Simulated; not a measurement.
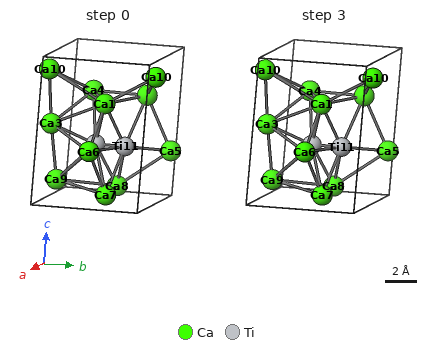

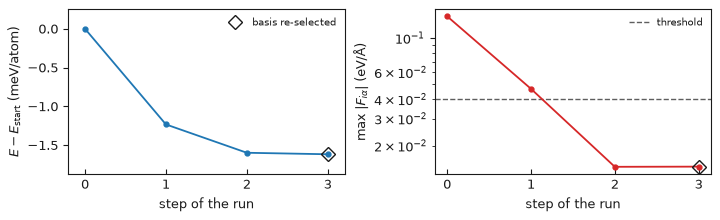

First and last geometry of a relaxation of crystalline Ca₅Ti (a generated structure, set up in P1) (coarse preliminary run), with the history of the run. The picture is a ball-and-stick view of the cell of the calculation, seen slightly off an axis.

Case: elements placed on the bcc lattice with like neighbours, relaxed further on a centred mesh.

Method: DFT PBE, scalar-relativistic, plane waves, PAW. Settings: plane-wave cutoff 420 eV; k-point mesh 3 × 3 × 3; occupations gaussian; smearing width 0.1 eV; no spin polarisation; cell and atoms relaxed; force threshold 0.04 eV/Å; at most 25 steps.

### What do the curves and the structures tell?

It converged. Over 2 accepted moves (3 points after the start) the energy falls by 1.6 meV per atom. Largest force component: 0.14 eV/Å at the start, 0.015 eV/Å at the end. The pressure goes from 0.22 to −0.01 GPa. At 1 point the geometry stayed and the basis and grid were re-selected for the new cell (energy shift of less than 0.05 meV per atom at most each time). A Ca atom moves most relative to the cell: 0.031 Å roughly along [−3 −1 1]. Largest moves by element: Ca 0.031 Å, Ti 0.027 Å. The volume changes by +0.9 %, with a 6.775 → 6.829 Å (+0.8 %), b 7.156 → 7.230 Å (+1.0 %), c 9.630 → 9.572 Å (−0.6 %), α 90.6° → 90.3°, β 104.6° → 105.1°, γ 93.5° → 94.0°. Near-neighbour distances that change, for instance: Ca–Ca 4.429 → 4.511 Å, Ca–Ca 4.241 → 4.319 Å, Ca–Ca 3.840 → 3.763 Å, Ca–Ca 4.125 → 4.180 Å. The space group stays P1 (No. 1). The run took 26 s on 4 threads of Intel(R) Xeon(R) 6975P-C (Granite Rapids), on a shared host, peak memory 1.2 GiB.

| step | E − E(0), meV/atom | largest force component, eV/Å | pressure, GPa | volume, Å³/atom | note |
| --- | --- | --- | --- | --- | --- |
| 0 | 0.00 | 0.1387 | 0.22 | 37.561 |  |
| 1 | -1.23 | 0.0469 | 0.08 | 37.761 |  |
| 2 | -1.60 | 0.0146 | -0.01 | 37.916 |  |
| 3 | -1.62 | 0.0146 | -0.01 | 37.916 | same geometry, new basis |
